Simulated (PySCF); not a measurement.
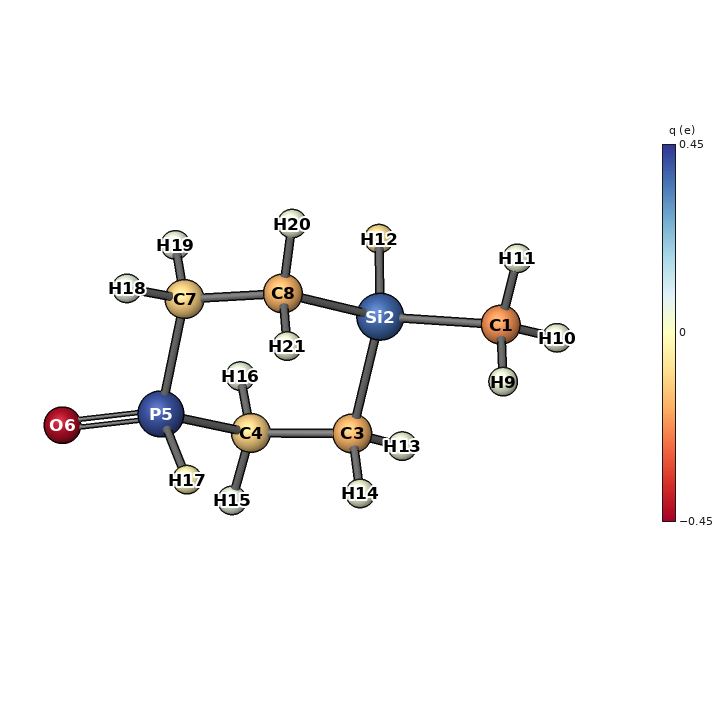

Atoms are coloured by their Hirshfeld charges. The computed structure is the end point of a GFN2-xTB optimisation. No frequency run is at hand to confirm it as a minimum. Method: PBE0/pcSseg-1, gas phase (PySCF 2.14.0).

Q: Which atom carries the highest charge (most positive or least negative)?

A: P5 (0.41 e).

Q: And the lowest?

A: O6 (−0.42 e).

Give the Hirshfeld charges atom by atom.

| atom | value (e) |
| --- | --- |
| C1 | −0.21 |
| Si2 | 0.37 |
| C3 | −0.16 |
| C4 | −0.11 |
| P5 | 0.41 |
| O6 | −0.42 |
| C7 | −0.11 |
| C8 | −0.16 |
| H9 | 0.04 |
| H10 | 0.04 |
| H11 | 0.04 |
| H12 | −0.08 |
| H13 | 0.04 |
| H14 | 0.04 |
| H15 | 0.05 |
| H16 | 0.05 |
| H17 | −0.01 |
| H18 | 0.05 |
| H19 | 0.05 |
| H20 | 0.04 |
| H21 | 0.04 |

The geometry is semi-empirical. Around P, Si such bond lengths and angles can be off by a tenth of an ångström or more and by several degrees, and values that hang on the shape move with them.

The PBE0/pcSseg-1 NMR shielding run behind this (21 atoms in its input) needed 39 s of wall time on one thread of Arm Neoverse V1, with a peak memory of 0.94 GiB. The host was shared with other jobs, which can slow a run.
